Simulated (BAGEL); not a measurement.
# NH2 (SMILES [NH2]): UHF/6-31G(d) (density fitting with qzvpp-jkfit, spherical functions)

What is the vertical doublet–quartet gap of NH2 at UHF/6-31G* (density fitting with qzvpp-jkfit, spherical functions)? 

Program for the calculation: BAGEL 1.2.2.

1 further run of the same task is left out (set aside as unsound or not needed).

## Step 1: The molecule

NH2: 3 atoms, total charge 0, spin state doublet. As SMILES, `[NH2]`. The coordinates come from a GFN2-xTB relaxation.

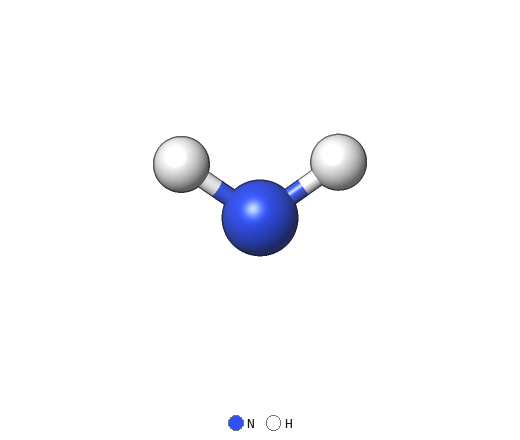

Viewed from a chosen angle; nitrogen blue, hydrogen white.

## Step 2: The energy at UHF/6-31G(d) (density fitting with qzvpp-jkfit, spherical functions)

The input, job.json:

```json
{ "bagel" : [

{
  "title" : "molecule",
  "basis" : "6-31gs.json",
  "df_basis" : "qzvpp-jkfit",
  "angstrom" : true,
  "geometry" : [
    { "atom" : "N", "xyz" : [       0.307180,      -0.182210,       0.151440 ] },
    { "atom" : "H", "xyz" : [       0.155580,       0.820260,       0.174790 ] },
    { "atom" : "H", "xyz" : [      -0.462760,      -0.638040,      -0.326220 ] }
  ]
},

{ "title" : "uhf", "charge" : 0, "nopen" : 1 },

{ "title" : "print", "file" : "orbitals.molden", "orbitals" : true }

]}
```

The basis set 6-31G* is read from a file made from the Basis Set Exchange's data (not shown).

The run is started by

```console
$ BAGEL_NUM_THREADS=1 BAGEL job.json > job.out
```

The program printed:

```text
* using 1 threads per process

  ===============================================================
  ===============================================================

  *** Geometry ***

  { "atom" : "N", "xyz" : [      0.580486,     -0.344327,      0.286180 ] },
  { "atom" : "H", "xyz" : [      0.294004,      1.550067,      0.330305 ] },
  { "atom" : "H", "xyz" : [     -0.874490,     -1.205721,     -0.616466 ] },

  Number of auxiliary basis functions:      113

  Since a DF basis is specified, we compute 2- and 3-index integrals:
    o Being stored without compression. Storage requirement is 0.000 GB

  Number of basis functions:       18
  Number of electrons      :        9

    * METHOD: MOLECULE                             0.01

  *** Open-shell HF ***

  === Nuclear Repulsion ===
     7.6232486403

      * DIIS with orbital gradients will be used.

  === UHF iteration (6-31gs.json) ===
      0        -55.50581110          0.08285186           0.00
      1        -55.54913408          0.02525107           0.00
      2        -55.55486355          0.01154418           0.00
      3        -55.55591290          0.00143341           0.00
      4        -55.55603546          0.00029203           0.00
      5        -55.55606396          0.00005866           0.00
      6        -55.55607014          0.00001449           0.00
      7        -55.55607199          0.00000589           0.00
      8        -55.55607249          0.00000087           0.00
      9        -55.55607250          0.00000037           0.00
     10        -55.55607250          0.00000009           0.00
     11        -55.55607250          0.00000002           0.00
     12        -55.55607250          0.00000001           0.00
    * SCF iteration converged.

    * S^2 (UHF) is 0.7578

    * Permanent dipole moment:
           (    0.642077,    -0.380963,     0.316528) a.u.

    * METHOD: UHF                                  0.03

    * METHOD: PRINT                                0.00

  ===============================================================
```

It took 0.2 s on 1 thread of Arm Neoverse V2, shared host.

## Step 3: The quartet

The input, hf.json:

```json
{ "bagel": [

{
  "title": "molecule",
  "basis": "6-31gs.json",
  "df_basis": "qzvpp-jkfit",
  "angstrom": true,
  "geometry": [
    { "atom": "N", "xyz": [       0.307180,      -0.182210,       0.151440 ] },
    { "atom": "H", "xyz": [       0.155580,       0.820260,       0.174790 ] },
    { "atom": "H", "xyz": [      -0.462760,      -0.638040,      -0.326220 ] }
  ]
},

{
  "title": "uhf",
  "nopen": 3
},

{
  "title": "print",
  "file": "orbitals.molden",
  "orbitals": true
}

]}
```

The basis set 6-31G* is read from a file made from the Basis Set Exchange's data (not shown).

The run is started by

```console
$ BAGEL_NUM_THREADS=1 BAGEL hf.json > hf.out
```

The program printed:

```text
* using 1 threads per process

  ===============================================================
  ===============================================================

  *** Geometry ***

  { "atom" : "N", "xyz" : [      0.580486,     -0.344327,      0.286180 ] },
  { "atom" : "H", "xyz" : [      0.294004,      1.550067,      0.330305 ] },
  { "atom" : "H", "xyz" : [     -0.874490,     -1.205721,     -0.616466 ] },

  Number of auxiliary basis functions:      113

  Since a DF basis is specified, we compute 2- and 3-index integrals:
    o Being stored without compression. Storage requirement is 0.000 GB

  Number of basis functions:       18
  Number of electrons      :        9

    * METHOD: MOLECULE                             0.01

  *** Open-shell HF ***

  === Nuclear Repulsion ===
     7.6232486403

      * DIIS with orbital gradients will be used.

  === UHF iteration (6-31gs.json) ===
      0        -55.25527558          0.03382740           0.00
      1        -55.27433839          0.01102256           0.00
      2        -55.27658205          0.00468571           0.00
      3        -55.27711602          0.00130993           0.00
      4        -55.27716591          0.00026705           0.00
      5        -55.27716947          0.00009886           0.00
      6        -55.27717093          0.00002780           0.00
      7        -55.27717105          0.00000829           0.00
      8        -55.27717106          0.00000297           0.00
      9        -55.27717106          0.00000176           0.00
     10        -55.27717106          0.00000146           0.00
     11        -55.27717107          0.00000084           0.00
     12        -55.27717107          0.00000054           0.00
     13        -55.27717107          0.00000027           0.00
     14        -55.27717107          0.00000005           0.00
     15        -55.27717107          0.00000001           0.00
    * SCF iteration converged.

    * S^2 (UHF) is 3.7561

    * Permanent dipole moment:
           (   -0.391420,     0.229213,    -0.193286) a.u.

    * METHOD: UHF                                  0.03

    * METHOD: PRINT                                0.00

  ===============================================================
```

Wall time 0.2 s (1 thread of Arm Neoverse V2, shared host).

## Step 4: Summary of results

Level: UHF/6-31G* (density fitting with qzvpp-jkfit, spherical functions).

```
                                        quantity         value
                           doublet: total energy  -55.55607 Eh
                          doublet: dipole moment        2.06 D
                                   doublet: ⟨S²⟩         0.758
                           quartet: total energy  -55.27717 Eh
                          quartet: dipole moment        1.25 D
                                   quartet: ⟨S²⟩         3.756
vertical energy of the quartet above the doublet      7.589 eV
```

In words: At this shape the quartet lies 7.59 eV (175 kcal/mol) above the doublet.
